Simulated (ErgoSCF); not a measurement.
# CH2O2 (formic acid): levels of theory compared

Wanted: a comparison of 5 runs (HF/STO-3G, HF/3-21G, HF/def2-SVP, B3LYP/6-31G*, PBE0/def2-SVP) of CH2O2 (formic acid). 

The results are computed with ErgoSCF 3.8.

1 further run of the same task is left out (set aside as unsound or not needed).

## 1. The structure to begin with

CH2O2: 5 atoms, total charge 0, spin state singlet. SMILES: `O=CO`. The shape is that of a GFN2-xTB optimisation. This is one conformer, not always the lowest.

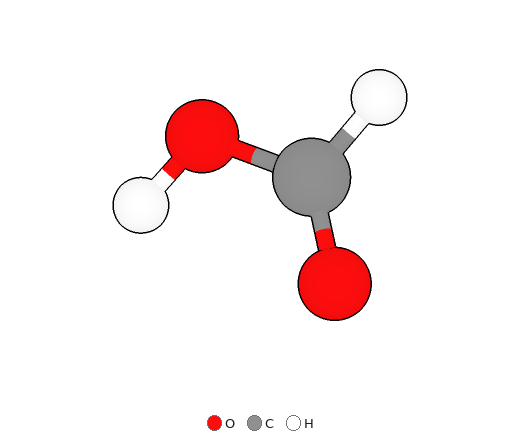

The structure, seen from a chosen angle (oxygen red, carbon grey, hydrogen white).

## 2. A single-point energy at HF/STO-3G (run 1)

File ergo.in:

```
set_nthreads(1)
molecule_inline
O     -0.75195982    -0.83465423     2.28057818
C     -0.43992824    -0.65960890     0.05512331
O      0.84963976     1.14307644    -1.09679704
H     -1.19031959    -1.99005168    -1.35733358
H      1.53256789     2.34123839     0.11842914
EOF
scf.output_mulliken_pop = 1
tmpdir = "."
scf.use_diagonalization = 1
scf.max_number_of_iterations = 120
basis = "STO-3G"
run "HF"
```

The basis set STO-3G is read from a file made from the Basis Set Exchange's data (not shown).

Started as:

```
$ ergo ergo.in
```

Output:

```text
[...]
INSC SCF_general constructor, number of basis functions: 17
[...]
INSC Energy   1 =       -158.89738189956
[...]
INDE E_LUMO =          0.31543035498
[...]
INSC Energy  12 =       -186.21147980015  ( diff     -0.000000000004093 )
[...]
RESC CONVERGED after  12 iterations.
RESC FINAL ENERGY:       -186.21147980015
[...]
INSC SCF: dipole_moment_x [atomic units] =       0.17667735
INSC SCF: dipole_moment_y [atomic units] =       0.23683812
INSC SCF: dipole_moment_z [atomic units] =      -0.22949182
[...]
```

It took 0.76 s on 1 thread of Arm Neoverse V2, shared host; peak memory 0.26 GiB.

## 3. The energy at HF/3-21G (run 2)

File run.inp:

```
set_nthreads("env")
molecule_inline Angstrom
O       -0.397920      -0.441680       1.206830
C       -0.232800      -0.349050       0.029170
O        0.449610       0.604890      -0.580400
H       -0.629890      -1.053090      -0.718270
H        0.811000       1.238930       0.062670
EOF
basis = "3-21G"
scf.max_number_of_iterations = 120
scf.use_diagonalization = 1
tmpdir = "."
scf.output_mulliken_pop = 1
run "HF"
```

The basis set 3-21G is read from a file made from the Basis Set Exchange's data (not shown).

Started as:

```
$ ergo < run.inp
```

Output:

```text
[...]
INSC SCF_general constructor, number of basis functions: 31
[...]
INSC Energy   1 =       -118.25822053497
[...]
INDE E_LUMO =          0.18816259894
[...]
INSC Energy  14 =       -187.69876407755  ( diff     -0.000000000000796 )
[...]
RESC CONVERGED after  14 iterations.
RESC FINAL ENERGY:       -187.69876407755
[...]
INSC SCF: dipole_moment_x [atomic units] =       0.22834457
INSC SCF: dipole_moment_y [atomic units] =       0.28455095
INSC SCF: dipole_moment_z [atomic units] =      -0.45640993
[...]
```

Wall time 0.95 s (1 thread of Arm Neoverse V2, shared host); peak memory 0.26 GiB.

Runs 3 to 4 aren't shown in full; the table further down has their settings and results.

## 4. The energy at PBE0/def2-SVP (run 5)

File ergo.in:

```
# single point, CH2O2
set_nthreads(1)
molecule_inline
O   -0.75195982  -0.83465423   2.28057818
C   -0.43992824  -0.65960890   0.05512331
O    0.84963976   1.14307644  -1.09679704
H   -1.19031959  -1.99005168  -1.35733358
H    1.53256789   2.34123839   0.11842914
EOF
XC.angint = 41
scf.max_number_of_iterations = 120
scf.output_mulliken_pop = 1
tmpdir = "."
scf.use_diagonalization = 1
spin_polarization = 0
XC.sparse_mode = 0
basis = "def2-SVP"
XC.radint = 1e-11
run "PBE0"
```

The basis set def2-SVP is read from a file made from the Basis Set Exchange's data (not shown).

Started as:

```
$ ergo < ergo.in
```

Output:

```text
[...]
INDF Weighted mixed functional:
[...]
INSC Energy   1 =        -81.30284616832
[...]
INDE E_LUMO =          0.01202637414
[...]
INSC Energy  29 =       -189.41534143585  ( diff     -0.000000000001478 )
[...]
RESC CONVERGED after  29 iterations.
RESC FINAL ENERGY:       -189.41534143585
[...]
INSC SCF: dipole_moment_x [atomic units] =       0.27232952
INSC SCF: dipole_moment_y [atomic units] =       0.34908032
INSC SCF: dipole_moment_z [atomic units] =      -0.47393424
[...]
```

Wall time 14 s (1 thread of Arm Neoverse V2, shared host); peak memory 0.26 GiB.

## 5. Overview of the runs

```csv
run,level,integration grid,radint,energy (Eh),dipole moment (D),wall time
1,HF/STO-3G,–,–,-186.211480,0.95,0.76 s
2,HF/3-21G,–,–,-187.698764,1.49,0.95 s
3,HF/def2-SVP,–,–,-188.619914,1.79,6 s
4,B3LYP/6-31G* (spherical functions),Turbo,1e-11,-189.750709,1.61,11 s
5,PBE0/def2-SVP,Turbo,1e-11,-189.415341,1.65,14 s
```

## 6. Outcome

```
            quantity          value
 run 5: total energy  -189.41534 Eh
run 5: dipole moment         1.65 D
```

In words: The dipole moment (its size) runs from 0.95 D (HF/STO-3G) to 1.79 D (HF/def2-SVP). Totals of different functionals can't be ranked against each other. In run 1 the basis is minimal, so the values are rough. All runs together took 32 s, the longest 14 s.
